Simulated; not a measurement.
# How the atoms of GeBr₂ vibrate

GeBr₂, trigonal, space group P3̄m1 (No. 164). Drawn are two of the zone-centre modes. The arrows give direction and relative size of each atom's displacement. Modes computed with PBEsol by linear response (a plane-wave cutoff of 420 eV and 9 × 9 × 4 k-points), at the computed lattice constants.

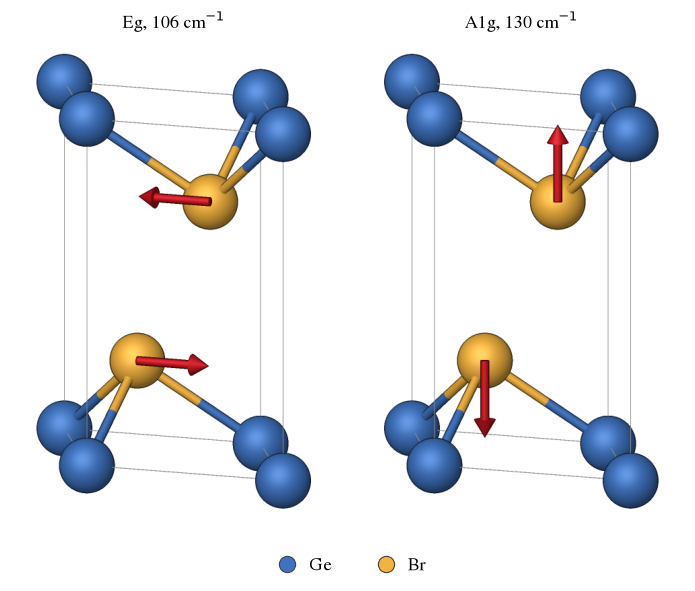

- The Eg mode at 106 cm⁻¹ is twofold, so the motion can also point elsewhere; in it only Br atoms move. It absorbs no infrared light.
- The A1g mode at 130 cm⁻¹: the Ge atom stays at rest and the Br atoms move. It absorbs no infrared light.

Away from the zone centre this structure has imaginary frequencies with PBEsol, so it isn't stable at this level.

The structure was drawn up for calculations; no measured crystal of this kind stands behind it. Its layers are held together partly by dispersion forces, which PBEsol leaves out, so spacings and soft modes between them are uncertain.

Cost of the run (DFPT phonons, PBEsol, GeBr2, 3 atoms, k-mesh 9×9×4, cutoff 420 eV): 31 s of wall time on 8 threads of Arm Neoverse V2, shared host.
